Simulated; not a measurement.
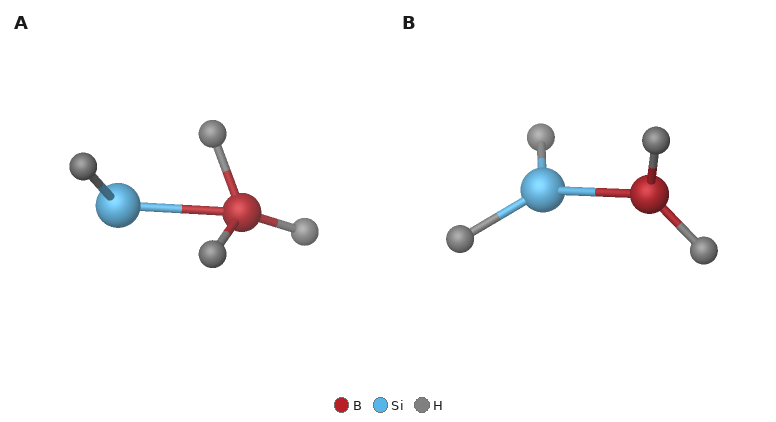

2 stationary structures of one formula. Charge +1, singlet. Geometries: PBE0-D4/def2-TZVP. Electronic energies: RHF-CCSD(T) (frozen core)/def2-TZVPP, without zero-point energy. No frequency run is at hand to confirm each as a minimum.

> Rank them by energy, lowest first.

B is lowest (C2v); A lies 0.240 eV above it (Cs).

Run times: of two timed runs behind this (CCSD(T)/def2-TZVPP), the shorter took 3.3 s of wall time and the longer 3.4 s, on 2 threads of Arm Neoverse V2. Shared hosts; development build.
